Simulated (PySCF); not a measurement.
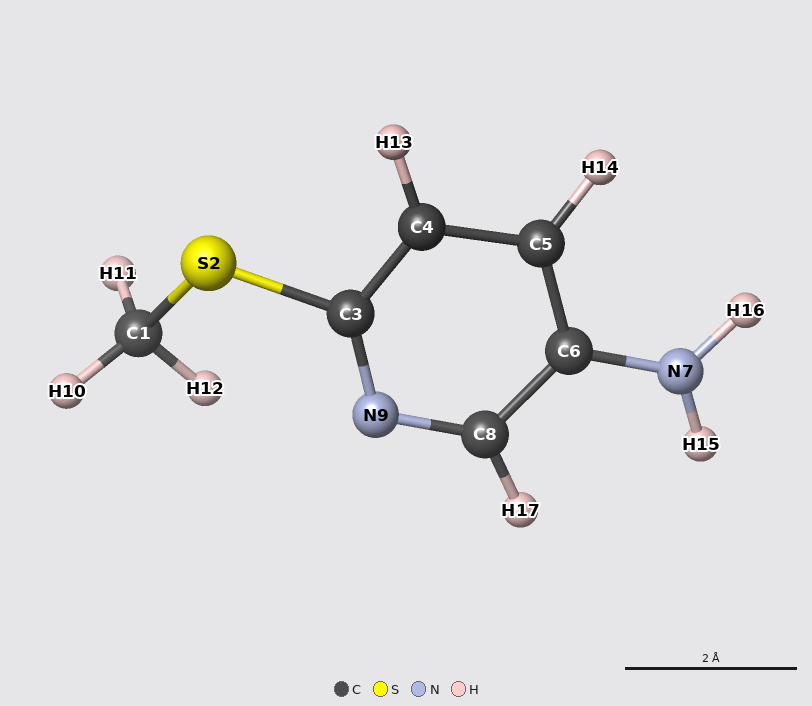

Atoms carry their numbers in the input. Geometry: a frame of a GFN2-xTB molecular-dynamics simulation, not a minimum.

Give these bond angles: C1–S2–C3, S2–C1–H12, S2–C3–N9, C3–C4–H13, C4–C5–H14, C5–C4–H13, C5–C6–C8, C6–C5–H14, C6–N7–H16, C6–C8–H17, N7–C6–C8, N9–C8–H17.

| angle | degrees |
| --- | --- |
| C1–S2–C3 | 102.0 |
| S2–C1–H12 | 104.7 |
| S2–C3–N9 | 123.0 |
| C3–C4–H13 | 125.5 |
| C4–C5–H14 | 118.6 |
| C5–C4–H13 | 119.6 |
| C5–C6–C8 | 120.3 |
| C6–C5–H14 | 124.4 |
| C6–N7–H16 | 125.1 |
| C6–C8–H17 | 110.3 |
| N7–C6–C8 | 122.0 |
| N9–C8–H17 | 125.3 |

Cost: the PBE0/pcSseg-1 NMR shielding run behind this (17 atoms in its input) took 28 s of wall time on one thread of Intel Xeon Platinum 8488C, with a peak memory of 0.93 GiB. The host was shared with other jobs.
